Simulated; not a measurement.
**BeSeS3: what a guessed cell relaxes into**

Aim: relax a trial structure of BeSeS3 and see where it ends.

Program: an electronic-structure code. Level of theory: DFT PBE, scalar-relativistic, plane waves, PAW. These are calculated values, not measurements.

## (1) The system as given

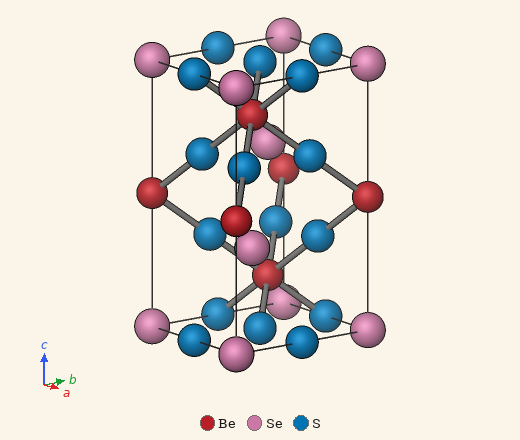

The starting structure, seen slightly off an axis (beryllium red, selenium pink, sulfur blue). Atoms on the faces are drawn again on the opposite ones. The cell drawn here is the conventional one.

Structure file:

```cif
data_structure
_symmetry_space_group_name_H-M 'P 1'
_symmetry_Int_Tables_number 1
_cell_length_a 4.5522
_cell_length_b 4.5522
_cell_length_c 4.5522
_cell_angle_alpha 89.600
_cell_angle_beta 89.600
_cell_angle_gamma 89.600
_cell_volume 94.32
loop_
_atom_site_label
_atom_site_type_symbol
_atom_site_fract_x
_atom_site_fract_y
_atom_site_fract_z
_atom_site_occupancy
Be1 Be 0.50000 0.50000 0.50000 1
Se1 Se 0.00000 0.00000 0.00000 1
S1 S 0.00000 0.50000 0.50000 1
S2 S 0.50000 0.00000 0.50000 1
S3 S 0.50000 0.50000 0.00000 1
```

A structure generator made this guess: species swapped into a database cell of FeBiO3 (R-3m, No. 166), with Be on the Fe sites, Se on the Bi sites and S on the O sites. Lengths come from tabulated atomic sizes and are only a guess.

## (2) A first look at the guess

The input, input.yaml:

```yaml
crystal:
  lattice:
    - [3.20760139, 1.85190953, 2.64647142]
    - [-3.20760139, 1.85190953, 2.64647142]
    - [0.0, -3.70381906, 2.64647142]
  atoms:
    - { symbol: Be, position: [0.5, 0.5, 0.5] }
    - { symbol: Se, position: [0.0, 0.0, 0.0] }
    - { symbol: S, position: [0.0, 0.5, 0.5] }
    - { symbol: S, position: [0.5, 0.0, 0.5] }
    - { symbol: S, position: [0.5, 0.5, 0.0] }
basis:
  ecutwfc: 420
kpoints:
  mp_grid: { grid: [6, 6, 6] }
hamiltonian:
  xc: pbe
scf:
  occupations: { method: gaussian, width: 0.1 }
  lower_state_search: "off"
output:
  forces: true
  stress: true
  eigenvalues: true
```

Started as:

```console
$ dft run input.yaml --threads 1 --pin off --max-ram 2560MiB --backend cpu --events-out ev --progress --plain --runs-dir out
```

What it wrote, shortened:

```text
Warning: RAYON_NUM_THREADS=1 ignored (pool sized by the plan → 1); use --threads N
[...]
Pseudopotentials: kind: paw
Pseudopotential: Be, paw, valence charge 2, recommended cutoff 420 eV (normal), Be.paw
Pseudopotential: Se, paw, valence charge 16, recommended cutoff 420 eV (normal), Se.paw
Pseudopotential: S, paw, valence charge 6, recommended cutoff 420 eV (normal), S.paw
Functional definition: PBE
[...]
Crystal: 5 atoms, lattice volume = 94.323 Å³
Basis set: ecut = 420 eV, 1851 PW (Γ), exchange–correlation on 64×64×64 points (8 copies of the dense FFT grid, shifted against one another)
Bands: 23, of which v1, the nominal top of the filled ones, is band 18 counted from 1 (17 counted from 0)
Symmetry: 12 space group operations
Space group: R-3m (ITA 166), of the structure as read, at distance tolerance 4.6e-5 Å
k-points: 32 of 216
[...]
SCF iter   1: F=—  HF=-8265.238077 eV  |F-HF|=—  |Δ(HF+E_count)|=         —  Δρ=2.09e-3  dr2=6.86e-3  ethr=1.77e-3  ⟨swp⟩=7.8  Hψ=3658  notcnv=0
[...]
SCF iter   6: F=-8265.238206 eV  HF=-8265.238206 eV  |F-HF|=2.09e-8  |Δ(HF+E_count)|=   5.18e-8  Δρ=5.87e-6  dr2=5.64e-8  ethr=2.78e-10  ⟨swp⟩=5.2  Hψ=2708  notcnv=0
[...]
SCF converged after 6 iterations
Free energy (F): -8265.238206 eV
[...]
E sigma→0 (E₀):  -8265.227102 eV
Entropy (-TS):   -0.022207 eV (-4.441 meV/atom)
Fermi energy:    6.009006 eV
[...]
--- Forces (eV/Å), atoms counted from 1 ---
  atom   1  Be     0.00000000     0.00000000     0.00000000
  atom   2  Se    -0.00000000     0.00000000     0.00000000
  atom   3  S      0.00000000    -0.00000000    -0.00000000
  atom   4  S      0.00000000    -0.00000000     0.00000000
  atom   5  S      0.00000000     0.00000000    -0.00000000
[...]
--- Stress (GPa, compression-positive) ---
       -8.059775       0.000000       0.000000
        0.000000      -8.059775      -0.000000
        0.000000      -0.000000      -8.033191
  P = ⅓ Tr σ = -8.0509 GPa (-80.509 kbar)
--- Band table (eV; the first three rows and the last of 32) ---
  k-point 0: bands = ["-42.2866", "-42.2866", "-42.2857", "-42.2857", "-42.2849", "-8.2608", "-5.4497", "-5.0264", "-5.0264", "0.9212", "0.9387", "0.9387", "4.4316", "4.4732", "4.4732", "5.2712", "5.2712", "5.3378", "7.5828", "7.6913", "7.6913", "8.4525", "11.9088"]
[...]
```

It took 1.9 s on 1 thread of Intel Xeon 6975P-C (Granite Rapids), shared host; peak memory 0.4 GiB.

Read-out: pressure -8.1 GPa, largest force 0.00 eV/Å, gap on this mesh none (metal). A cheap, loose relaxation comes first.

## (3) A loose first relaxation

input.yaml: that of step 2 with these lines changed.

```diff
@@ -24 +24,6 @@
   eigenvalues: true
+relax:
+  adjacent_minimum: "off"
+  f_tol: 0.04
+  max_steps: 70
+  cell: { stress_tol: 0.4 }
```

Started as:

```console
$ dft run input.yaml --threads 1 --pin off --max-ram 2560MiB --backend cpu --events-out ev --progress --plain --runs-dir out
```

What it wrote:

```text
Warning: RAYON_NUM_THREADS=1 ignored (pool sized by the plan → 1); use --threads N
Engine: dft, x86_64-unknown-linux-gnu
Pseudopotentials: kind: paw
Pseudopotential: Be, paw, valence charge 2, recommended cutoff 420 eV (normal), Be.paw
Pseudopotential: Se, paw, valence charge 16, recommended cutoff 420 eV (normal), Se.paw
Pseudopotential: S, paw, valence charge 6, recommended cutoff 420 eV (normal), S.paw
Functional definition: PBE
  parameter kappa = 0.804
  parameter beta = 0.06672455060314922
  exchange = pbe_x(kappa = kappa, mu = beta*pi^2/3)
  correlation = pbe_c(beta = beta)
Crystal: 5 atoms, lattice volume = 94.323 Å³
Basis set: ecut = 420 eV, 1851 PW (Γ), exchange–correlation on 64×64×64 points (8 copies of the dense FFT grid, shifted against one another)
Bands: 23, of which v1, the nominal top of the filled ones, is band 18 counted from 1 (17 counted from 0)
Symmetry: 12 space group operations
Space group: R-3m (ITA 166), of the structure as read, at distance tolerance 4.6e-5 Å
k-points: 32 of 216
Non-local potential: Be, projectors of the file, l = 0: 2, l = 1: 2, l = 2: 1
Non-local potential: Se, projectors of the file, l = 0: 2, l = 1: 2, l = 2: 3, l = 3: 1
Non-local potential: S, projectors of the file, l = 0: 2, l = 1: 2, l = 2: 2
PAW form: soft (Blöchl's): semilocal exchange-correlation on the pseudo side does not see the compensation charge
PAW one-centre angular grid: Be, 110 points (default); XC on 64 Gauss nodes
PAW one-centre angular grid: Se, 590 points (default); XC on 64 Gauss nodes
PAW one-centre angular grid: S, 110 points (default); XC on 64 Gauss nodes
Initial density: superposition of atomic densities (neutral atoms: chi_scale 0, normalization atom), corrected by the library's trained network
Initial wavefunctions: pseudopotential atomic-orbital guess
Functional: x = pbe(κ = 0.804, μ = 0.2195149727645171), c = pbe(β = 0.06672455060314922)
SCF iter   1: F=—  HF=-8265.238078 eV  |F-HF|=—  |Δ(HF+E_count)|=         —  Δρ=2.09e-3  dr2=6.86e-3  ethr=1.77e-3  ⟨swp⟩=7.8  Hψ=3662  notcnv=0
preconditioner: auto → Kerker (q_TF=auto, 2.324 Å⁻¹)  [metal: Δε(μ)=0.063 eV  Ē_g=8.110 eV  σ=0.100 eV  W_gap=0.34  n_scr=18 (ndim 8)  ℏωp=19.5 eV  f_vac=0.000  D(μ)=4.37/eV (n_scr^D=32)]
SCF iter   2: F=—  HF=-8265.237937 eV  |F-HF|=—  |Δ(HF+E_count)|=   1.41e-4  Δρ=1.24e-3  dr2=2.52e-3  ethr=1.91e-5  ⟨swp⟩=1.1  Hψ=999  notcnv=0
SCF iter   3: F=—  HF=-8265.237804 eV  |F-HF|=—  |Δ(HF+E_count)|=   1.32e-4  Δρ=1.47e-4  dr2=1.83e-5  ethr=7.01e-6  ⟨swp⟩=1.7  Hψ=975  notcnv=0
SCF iter   4: F=—  HF=-8265.238205 eV  |F-HF|=—  |Δ(HF+E_count)|=   4.00e-4  Δρ=4.22e-5  dr2=1.64e-6  ethr=5.07e-8  ⟨swp⟩=2.0  Hψ=1266  notcnv=0
SCF iter   5: F=—  HF=-8265.238205 eV  |F-HF|=—  |Δ(HF+E_count)|=   5.88e-7  Δρ=1.56e-5  dr2=2.60e-7  ethr=4.55e-9  ⟨swp⟩=2.0  Hψ=1270  notcnv=0
SCF iter   6: F=-8265.238206 eV  HF=-8265.238206 eV  |F-HF|=2.09e-8  |Δ(HF+E_count)|=   5.17e-8  Δρ=5.87e-6  dr2=5.65e-8  ethr=2.78e-10  ⟨swp⟩=5.2  Hψ=2705  notcnv=0
SCF 1 converged in 6 iterations: F = -8265.238206 eV  dr2 = 5.65e-8
relax step   1: F+E_penalty+E_count = -8265.23820557 eV  Δ(F+E_penalty+E_count) = +0.000e0 eV  max|allowed force component| = 7.609e-30 eV/Å  Δτ_max = 0.0000 Å  P = -8.051 GPa  Ω = 94.323 Å³  (6 SCF iters, dr2 threshold 1.00e-7 eV, accepted)
Crystal: 5 atoms, lattice volume = 82.946 Å³
Basis set: ecut = 420 eV, 1611 PW (Γ), exchange–correlation on 64×64×64 points (8 copies of the dense FFT grid, shifted against one another)
Initial density: handed on by an earlier stage of this run
Initial wavefunctions: those handed on with the density
iter 1 solved again at ethr=5.85e-4 eV; its pass at ethr=3.10e-3 eV (dr2=2.11e-1 eV) is discarded
SCF iter   1: F=—  HF=-8265.659205 eV  |F-HF|=—  |Δ(HF+E_count)|=         —  Δρ=8.98e-3  dr2=2.13e-1  ethr=5.85e-4  ⟨swp⟩=1.0  Hψ=3991  notcnv=0
preconditioner: auto → Kerker (q_TF=auto, 2.374 Å⁻¹)  [metal: Δε(μ)=0.016 eV  Ē_g=8.670 eV  σ=0.100 eV  W_gap=0.09  n_scr=18 (ndim 8)  ℏωp=20.8 eV  f_vac=0.000  D(μ)=3.09/eV (n_scr^D=26)]
SCF iter   2: F=—  HF=-8265.627164 eV  |F-HF|=—  |Δ(HF+E_count)|=   3.20e-2  Δρ=5.54e-3  dr2=8.90e-2  ethr=5.85e-4  ⟨swp⟩=1.0  Hψ=737  notcnv=0
SCF iter   3: F=—  HF=-8265.606223 eV  |F-HF|=—  |Δ(HF+E_count)|=   2.09e-2  Δρ=1.81e-3  dr2=1.50e-3  ethr=2.47e-4  ⟨swp⟩=2.1  Hψ=1210  notcnv=0
SCF iter   4: F=—  HF=-8265.606048 eV  |F-HF|=—  |Δ(HF+E_count)|=   1.75e-4  Δρ=3.96e-4  dr2=2.28e-4  ethr=4.17e-6  ⟨swp⟩=2.0  Hψ=1106  notcnv=0
SCF iter   5: F=—  HF=-8265.606222 eV  |F-HF|=—  |Δ(HF+E_count)|=   1.74e-4  Δρ=3.37e-4  dr2=8.82e-5  ethr=6.35e-7  ⟨swp⟩=2.0  Hψ=1261  notcnv=0
SCF iter   6: F=—  HF=-8265.606204 eV  |F-HF|=—  |Δ(HF+E_count)|=   1.76e-5  Δρ=6.04e-5  dr2=4.40e-6  ethr=2.45e-7  ⟨swp⟩=2.0  Hψ=1293  notcnv=0
SCF iter   7: F=-8265.606205 eV  HF=-8265.606205 eV  |F-HF|=7.57e-8  |Δ(HF+E_count)|=   1.25e-6  Δρ=1.16e-5  dr2=1.31e-7  ethr=1.39e-9  ⟨swp⟩=3.4  Hψ=3214  notcnv=0
SCF 2 converged in 7 iterations: F = -8265.606205 eV  dr2 = 1.31e-7
relax step   2: F+E_penalty+E_count = -8265.60620536 eV  Δ(F+E_penalty+E_count) = -3.680e-1 eV  max|allowed force component| = 1.157e-30 eV/Å  Δτ_max = 0.0000 Å  P = -1.509 GPa  Ω = 82.946 Å³  energy of the carried Pulay correction = +6.191e-4 eV  (7 SCF iters, dr2 threshold 5.00e-7 eV, accepted)
Crystal: 5 atoms, lattice volume = 80.700 Å³
Basis set: ecut = 420 eV, 1563 PW (Γ), exchange–correlation on 64×64×64 points (8 copies of the dense FFT grid, shifted against one another)
iter 1 solved again at ethr=3.17e-5 eV; its pass at ethr=3.10e-3 eV (dr2=1.14e-2 eV) is discarded
SCF iter   1: F=—  HF=-8265.616839 eV  |F-HF|=—  |Δ(HF+E_count)|=         —  Δρ=2.16e-3  dr2=1.15e-2  ethr=3.17e-5  ⟨swp⟩=1.0  Hψ=3894  notcnv=0
preconditioner: auto → Kerker (q_TF=auto, 2.385 Å⁻¹)  [metal: Δε(μ)=0.042 eV  Ē_g=8.820 eV  σ=0.100 eV  W_gap=0.23  n_scr=18 (ndim 8)  ℏωp=21.1 eV  f_vac=0.000  D(μ)=3.23/eV (n_scr^D=26)]
SCF iter   2: F=—  HF=-8265.615104 eV  |F-HF|=—  |Δ(HF+E_count)|=   1.73e-3  Δρ=1.24e-3  dr2=4.33e-3  ethr=3.17e-5  ⟨swp⟩=1.0  Hψ=736  notcnv=0
SCF iter   3: F=—  HF=-8265.614074 eV  |F-HF|=—  |Δ(HF+E_count)|=   1.03e-3  Δρ=3.02e-4  dr2=8.43e-5  ethr=1.20e-5  ⟨swp⟩=2.2  Hψ=934  notcnv=0
SCF iter   4: F=—  HF=-8265.614248 eV  |F-HF|=—  |Δ(HF+E_count)|=   1.74e-4  Δρ=7.23e-5  dr2=6.17e-6  ethr=2.34e-7  ⟨swp⟩=2.0  Hψ=1260  notcnv=0
SCF iter   5: F=—  HF=-8265.614243 eV  |F-HF|=—  |Δ(HF+E_count)|=   5.76e-6  Δρ=3.22e-5  dr2=7.91e-7  ethr=1.72e-8  ⟨swp⟩=2.0  Hψ=1279  notcnv=0
SCF iter   6: F=-8265.614243 eV  HF=-8265.614243 eV  |F-HF|=3.94e-8  |Δ(HF+E_count)|=   3.29e-7  Δρ=1.05e-5  dr2=1.19e-7  ethr=1.39e-9  ⟨swp⟩=5.5  Hψ=3051  notcnv=0
SCF 3 converged in 6 iterations: F = -8265.614243 eV  dr2 = 1.19e-7
relax step   3: F+E_penalty+E_count = -8265.61424303 eV  Δ(F+E_penalty+E_count) = -8.038e-3 eV  max|allowed force component| = 3.803e-30 eV/Å  Δτ_max = 0.0000 Å  P = +0.464 GPa  Ω = 80.700 Å³  energy of the carried Pulay correction = +7.508e-4 eV  (6 SCF iters, dr2 threshold 5.00e-7 eV, accepted)
Crystal: 5 atoms, lattice volume = 81.199 Å³
Basis set: ecut = 420 eV, 1575 PW (Γ), exchange–correlation on 64×64×64 points (8 copies of the dense FFT grid, shifted against one another)
iter 1 solved again at ethr=1.82e-6 eV; its pass at ethr=3.10e-3 eV (dr2=6.55e-4 eV) is discarded
SCF iter   1: F=—  HF=-8265.614991 eV  |F-HF|=—  |Δ(HF+E_count)|=         —  Δρ=5.14e-4  dr2=6.35e-4  ethr=1.82e-6  ⟨swp⟩=2.8  Hψ=3720  notcnv=0
preconditioner: auto → Kerker (q_TF=auto, 2.382 Å⁻¹)  [metal: Δε(μ)=0.021 eV  Ē_g=8.794 eV  σ=0.100 eV  W_gap=0.12  n_scr=18 (ndim 8)  ℏωp=21.0 eV  f_vac=0.000  D(μ)=3.14/eV (n_scr^D=26)]
SCF iter   2: F=—  HF=-8265.614900 eV  |F-HF|=—  |Δ(HF+E_count)|=   9.16e-5  Δρ=2.93e-4  dr2=2.35e-4  ethr=1.76e-6  ⟨swp⟩=1.0  Hψ=736  notcnv=0
SCF iter   3: F=—  HF=-8265.615039 eV  |F-HF|=—  |Δ(HF+E_count)|=   1.39e-4  Δρ=6.96e-5  dr2=5.30e-6  ethr=6.52e-7  ⟨swp⟩=2.2  Hψ=926  notcnv=0
SCF iter   4: F=—  HF=-8265.615038 eV  |F-HF|=—  |Δ(HF+E_count)|=   9.44e-7  Δρ=1.91e-5  dr2=4.27e-7  ethr=1.47e-8  ⟨swp⟩=2.0  Hψ=1226  notcnv=0
iter 5 did not close the SCF: its close was put off for the readings that it lacked (scf_convergence_deferred on its scf_iter line)
SCF iter   5: F=-8265.615037 eV  HF=-8265.615037 eV  |F-HF|=1.00e-8  |Δ(HF+E_count)|=   4.65e-7  Δρ=8.34e-6  dr2=6.39e-8  ethr=1.19e-9  ⟨swp⟩=2.0  Hψ=1276  notcnv=0
SCF iter   6: F=-8265.615037 eV  HF=-8265.615037 eV  |F-HF|=2.39e-9  |Δ(HF+E_count)|=   1.44e-8  Δρ=2.49e-6  dr2=6.89e-9  ethr=1.77e-10  ⟨swp⟩=2.1  Hψ=2245  notcnv=0
SCF 4 converged in 6 iterations: F = -8265.615037 eV  dr2 = 6.89e-9
relax step   4: F+E_penalty+E_count = -8265.61503735 eV  Δ(F+E_penalty+E_count) = -7.943e-4 eV  max|allowed force component| = 1.785e-30 eV/Å  Δτ_max = 0.0000 Å  P = -0.003 GPa  Ω = 81.199 Å³  energy of the carried Pulay correction = +7.212e-4 eV  (6 SCF iters, dr2 threshold 5.00e-7 eV, accepted)
Basis set: ecut = 420 eV, 1575 PW (Γ), exchange–correlation on 60×60×60 points (8 copies of the dense FFT grid, shifted against one another)
Initial wavefunctions: pseudopotential atomic-orbital guess (no wavefunctions were taken with the density)
iter 1 solved again at ethr=5.69e-8 eV; its pass at ethr=3.10e-3 eV (dr2=2.05e-5 eV) is discarded
SCF iter   1: F=—  HF=-8265.614150 eV  |F-HF|=—  |Δ(HF+E_count)|=         —  Δρ=5.10e-5  dr2=2.73e-7  ethr=5.69e-8  ⟨swp⟩=3.0  Hψ=5679  notcnv=0
preconditioner: auto → Kerker (q_TF=auto, 2.382 Å⁻¹)  [metal: Δε(μ)=0.021 eV  Ē_g=8.793 eV  σ=0.100 eV  W_gap=0.12  n_scr=18 (ndim 8)  ℏωp=21.0 eV  f_vac=0.000  D(μ)=3.17/eV (n_scr^D=26)]
SCF iter   2: F=—  HF=-8265.614422 eV  |F-HF|=—  |Δ(HF+E_count)|=   2.72e-4  Δρ=2.92e-5  dr2=1.33e-7  ethr=7.59e-10  ⟨swp⟩=2.0  Hψ=1309  notcnv=0
SCF iter   3: F=—  HF=-8265.614422 eV  |F-HF|=—  |Δ(HF+E_count)|=   4.72e-7  Δρ=1.04e-5  dr2=2.09e-8  ethr=3.69e-10  ⟨swp⟩=2.4  Hψ=1140  notcnv=0
iter 4 did not close the SCF: its close was put off for the readings that it lacked (scf_convergence_deferred on its scf_iter line)
SCF iter   4: F=-8265.614422 eV  HF=-8265.614422 eV  |F-HF|=3.17e-10  |Δ(HF+E_count)|=   5.25e-8  Δρ=1.11e-6  dr2=9.03e-10  ethr=5.82e-11  ⟨swp⟩=2.0  Hψ=1111  notcnv=0
iter 5 did not close the SCF: its close was put off for the readings that it lacked (scf_convergence_deferred on its scf_iter line)
SCF iter   5: F=-8265.614422 eV  HF=-8265.614422 eV  |F-HF|=1.82e-12  |Δ(HF+E_count)|=  5.64e-11  Δρ=1.74e-7  dr2=4.34e-11  ethr=2.51e-12  ⟨swp⟩=2.2  Hψ=1311  notcnv=0
SCF iter   6: F=-8265.614422 eV  HF=-8265.614422 eV  |F-HF|=3.64e-12  |Δ(HF+E_count)|=  1.64e-11  Δρ=4.68e-8  dr2=1.75e-12  ethr=1.00e-12  ⟨swp⟩=2.0  Hψ=1994  notcnv=0
SCF 5 converged in 6 iterations: F = -8265.614422 eV  dr2 = 1.75e-12
relax step   5: F+E_penalty+E_count = -8265.61442221 eV  Δ(F+E_penalty+E_count) = +6.151e-4 eV  max|allowed force component| = 2.051e-30 eV/Å  Δτ_max = 0.0000 Å  P = -0.006 GPa  Ω = 81.199 Å³  stress off target by 1.11e-1 GPa  SCF on the basis re-selected at this cell (its energy is not comparable with the rows above)  (6 SCF iters)
basis re-selected at this cell: Δ(F+E_penalty+E_count) = +6.151e-4 eV, ΔP = -0.003 GPa vs the last step (what re-selecting the basis moved, of the pressure what is left beyond the Pulay correction that the steps carried, after the strain that the cell walked since its last selection, with what the two solves' SCF thresholds leave and, on support functions, any second-order correction that the steps lacked; it is no measure of the basis error at this ecutwfc). The dense FFT grid was sized anew with the basis: this SCF ran on 30×30×30 points, the steps before it on 32×32×32, so part of this shift can come from that change (see relax.cell in the input reference). This SCF's stress stands 1.11e-1 GPa from its target on what of the cell is left free (relax.cell.stress_tol is 4.00e-1 GPa) and its largest allowed force component is 2.05e-30 eV/Å (relax.f_tol is 4.00e-2 eV/Å): within both
SCF converged after 6 iterations
Free energy (F): -8265.614422 eV
Harris-Foulkes:  -8265.614422 eV  (|F-HF|=3.64e-12)
Internal energy: -8265.598557 eV  (E = F + TS)
E sigma→0 (E₀):  -8265.606489 eV
Entropy (-TS):   -0.015866 eV (-3.173 meV/atom)
Fermi energy:    8.090495 eV
--- Per-component energies (eV) ---
  E_band       = -347.483567
  E_kinetic    = 451.656100
  E_local      = -2741.626466  (includes V_loc(G=0)·N_el)
  E_nonlocal   = -502.139649
  E_hartree    = 1310.580216
  E_xc         = -411.212853
  E_vxc        = -376.141206  (∫ρ·V_xc dr)
  E_paw        = -3772.934851  (= ΣΔE_a)
  E_vpaw       = 199.607834  (= ΣTr[D̂ρ^β])
  E_aug_tail   = -0.000565  (compensation charges beyond the density's cutoff)
  E_ewald      = -2599.920487
  E_smearing   = -0.015866  (= −TS)
  E_closure    = 0.000000  (closes the sum)
  Σ components = -8265.614422   (vs F -8265.614422, Δ=0.00e0)
--- Forces (eV/Å), atoms counted from 1 ---
  atom   1  Be     0.00000000     0.00000000    -0.00000000
  atom   2  Se    -0.00000000     0.00000000     0.00000000
  atom   3  S      0.00000000     0.00000000     0.00000000
  atom   4  S      0.00000000    -0.00000000     0.00000000
  atom   5  S     -0.00000000     0.00000000     0.00000000
  max |Σ_I F_I| component: 5.52e-30 eV/Å
--- Stress (GPa, compression-positive) ---
        0.046396      -0.000000      -0.000000
       -0.000000       0.046396       0.000000
       -0.000000       0.000000      -0.111066
  P = ⅓ Tr σ = -0.0061 GPa (-0.061 kbar)
--- Band table (eV; the first three rows and the last of 32) ---
  k-point 0: bands = ["-40.3861", "-40.3861", "-40.3856", "-40.3856", "-40.3852", "-7.3428", "-3.4632", "-3.1305", "-3.1305", "1.9789", "1.9895", "1.9895", "6.2190", "6.2537", "6.2537", "7.1514", "7.1514", "7.2029", "10.1533", "10.2365", "10.2365", "10.8428", "13.5931"]
  k-point 1: bands = ["-40.3861", "-40.3861", "-40.3856", "-40.3856", "-40.3852", "-7.1734", "-3.8094", "-3.3034", "-3.1075", "2.1440", "2.1529", "2.6952", "5.9377", "5.9444", "5.9834", "6.8669", "7.0403", "7.1049", "9.6041", "9.8585", "9.9143", "11.3572", "14.0009"]
  k-point 2: bands = ["-40.3861", "-40.3861", "-40.3856", "-40.3856", "-40.3852", "-6.6733", "-4.8416", "-3.2965", "-3.0604", "2.5813", "2.5979", "4.1194", "5.0422", "5.0707", "5.6556", "6.3595", "7.2854", "7.3621", "8.2220", "9.1406", "9.2089", "12.5528", "14.5404"]
  k-point 31: bands = ["-40.3860", "-40.3860", "-40.3856", "-40.3856", "-40.3853", "-4.5056", "-4.4509", "-4.4321", "-4.4321", "0.2206", "2.0927", "2.0950", "2.0950", "8.1543", "8.1543", "9.1318", "9.1374", "9.1374", "9.6723", "9.7224", "9.7224", "13.0821", "13.0821"]
--- Relaxed structure (4 steps of the walk, 4 accepted, 1 SCFs on fresh bases) ---
  F+E_penalty+E_count = -8265.61442221 eV   max|allowed force component| = 2.051e-30 eV/Å   (the final SCF, on the basis selected at the relaxed cell)
  cell:  # Å, volume = 81.1992 Å³
    - [3.055491985632228, 1.7640891204115108, 2.5107235832077555]
    - [-3.055491985632228, 1.7640891204115108, 2.5107235832077555]
    - [-1.4172829583167298e-33, -3.5281782408230216, 2.5107235832077555]
  atoms:
    - { symbol: Be, position: [0.5, 0.5, 0.5] }
    - { symbol: Se, position: [8.44650076948151e-34, -8.2688193451768e-34, 1.3498040703951682e-34] }
    - { symbol: S, position: [0.0, 0.5, 0.5] }
    - { symbol: S, position: [0.5, 0.0, 0.5] }
    - { symbol: S, position: [0.5, 0.5, 0.0] }
```

Wall time 11 s (1 thread of Intel Xeon 6975P-C (Granite Rapids), shared host); peak memory 0.41 GiB.

Relaxation path:

| step | energy from step 1 (eV/cell) | largest force component (eV/Å) | pressure (GPa) | volume (Å³) |
| --- | --- | --- | --- | --- |
| 1 | 0.0000 | 0.0000 | -8.05 | 94.32 |
| 2 | -0.3680 | 0.0000 | -1.51 | 82.95 |
| 3 | -0.3760 | 0.0000 | 0.46 | 80.70 |
| 4 | -0.3768 | 0.0000 | 0.00 | 81.20 |
| 5 | -0.3762 | 0.0000 | -0.01 | 81.20 |

Step 1 is the start. Step 5 repeats the geometry before it on a plane-wave basis chosen anew for that cell, so its energy need not be comparable with the rows above.

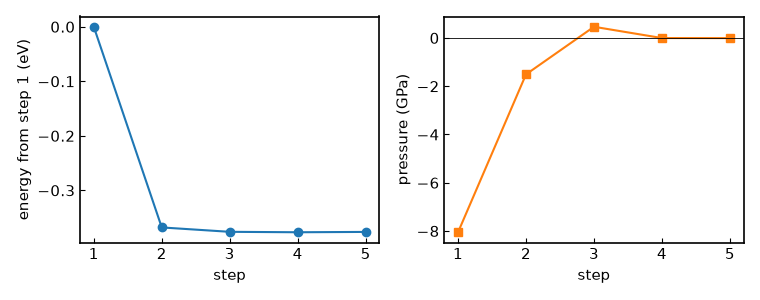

Energy and pressure along the relaxation.

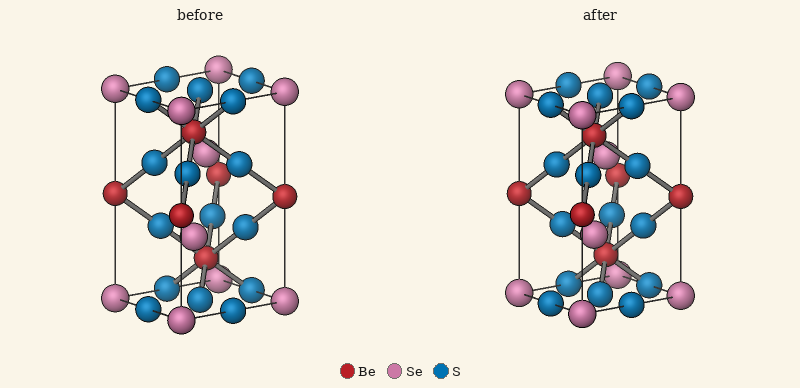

The structure before (left) and after (right) the relaxation, drawn at the same scale.

Lengths and angles in the start's conventional setting:

|  | before | after | change |
| --- | --- | --- | --- |
| a (Å) | 6.415 | 6.111 | -4.7 % |
| b (Å) | 6.415 | 6.111 | -4.7 % |
| c (Å) | 7.939 | 7.532 | -5.1 % |
| volume (Å³/atom) | 18.86 | 16.24 | -13.9 % |
| shortest distance (Å) | 2.276 | 2.165 | -4.9 % |
| space group (0.01 Å) | R-3m | R-3m | same |

Forces and stress were held to the start's 12 operations: a distortion of lower symmetry was not tested.

(Part 1 of 2 ends here.)
